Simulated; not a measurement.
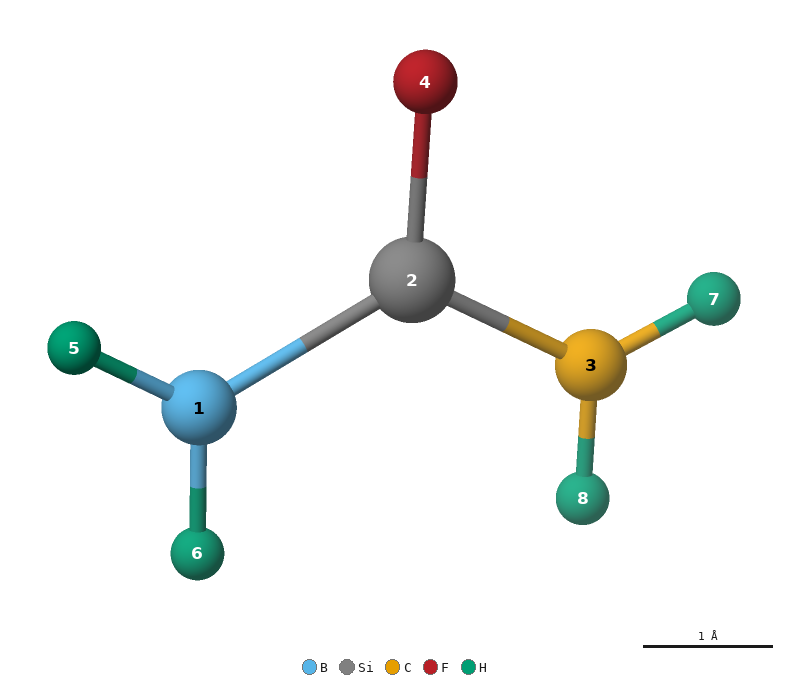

The atoms are numbered. Computed geometry: PBE-D4/def2-SVP optimisation. No frequency run is at hand to confirm it as a minimum.

Give the bond lengths.

| bond | length (Å) |
| --- | --- |
| B1–Si2 | 1.954 |
| B1–H5 | 1.212 |
| B1–H6 | 1.215 |
| Si2–C3 | 1.736 |
| Si2–F4 | 1.640 |
| C3–H7 | 1.101 |
| C3–H8 | 1.103 |

Time and hardware: the run behind this (8 atoms in its input) took 6.5 s of wall time on 2 threads of Arm Neoverse V2. The host was shared, so the time is rough. The program was a development build.
